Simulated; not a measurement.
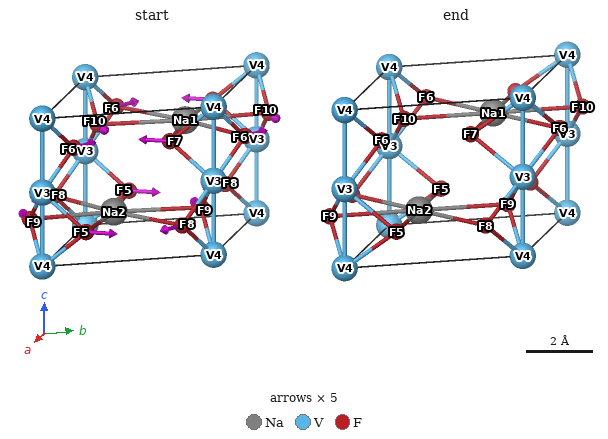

The structure of a crystal of NaVF3 (built on the hexagonal perovskite (2H) type) (coarse preliminary run) before (left) and after (right) a relaxation, at one scale. The purple arrows give the displacements (the part carried along by the change of the cell is left out), 5 times their true length.

A ball-and-stick model of the cell of the calculation, seen slightly off an axis.

Case: hexagonal perovskite (2H) type (P6_3/mmc, No. 194).

Method: DFT PBE, scalar-relativistic, plane waves, PAW.

Input
```yaml
crystal:
  lattice:
    - [5.4701934158, 0.0, 0.0]
    - [-2.7350967079, 4.7373264617, 0.0]
    - [0.0, 0.0, 4.6734689752]
  atoms:
    - { symbol: Na, position: [0.3333333333, 0.6666666667, 0.75] }
    - { symbol: Na, position: [0.6666666667, 0.3333333333, 0.25] }
    - { symbol: V, position: [0.0, 0.0, 0.5], spin: 1.53 }
    - { symbol: V, position: [0.0, 0.0, 0.0], spin: 1.53 }
    - { symbol: F, position: [0.146, 0.2919999999, 0.25] }
    - { symbol: F, position: [0.854, 0.146, 0.75] }
    - { symbol: F, position: [0.854, 0.7080000001, 0.75] }
    - { symbol: F, position: [0.146, 0.854, 0.25] }
    - { symbol: F, position: [0.7080000001, 0.854, 0.25] }
    - { symbol: F, position: [0.2919999999, 0.146, 0.75] }
basis:
  ecutwfc: 420
kpoints:
  mp_grid: { grid: [6, 6, 4] }
hamiltonian:
  xc: pbe
scf:
  occupations: { method: gaussian, width: 0.1 }
  lower_state_search: "off"
output:
  forces: true
  stress: true
  eigenvalues: true
  populations: true
magnetization:
  spin_polarized: true
relax:
  adjacent_minimum: "off"
  f_tol: 0.04
  max_steps: 70
  cell: { stress_tol: 0.4 }
```

Command:
```bash
dft run input.yaml --threads 1 --pin off --max-ram 2560MiB --backend cpu --events-out ev --progress --plain --runs-dir out
```

What changed between the two?

After 6 accepted moves (8 points after the start) the energy has fallen by 5.709 eV per cell of the calculation. Largest force component: 7 eV/Å at the start, 0.016 eV/Å at the end. The pressure goes from 44.56 to 0.20 GPa. The SCF was repeated twice at an unchanged geometry on a basis and grid sized afresh for the cell, which shifted the energy by 0.106 eV per cell of the calculation at most. The largest moves relative to the cell, 0.20 Å, are those of F5, F6, F7, F8, F9 and F10. F5 goes along [1 2 0]. V and Na stay in place. The drawn cell changes as follows: a = b 5.470 → 5.688 Å (+4.0 %), c 4.673 → 4.994 Å (+6.9 %); the volume changes by +15.5 %. Among the contacts that change: V3–F10 1.811 → 2.060 Å, V3–V4 2.337 → 2.497 Å, Na1–F10 2.742 → 2.844 Å. Among the angles between lasting bonds that change: V3–F8–V4 80.4° → 74.6°. The space group stays P6_3/mmc (No. 194).

Timing: the PBE cell relaxation behind this (10 atoms in its input) took 3.1 min of wall time on one thread of Arm Neoverse V1, with a peak memory of 0.56 GiB. The host was shared, and the program was a development build.
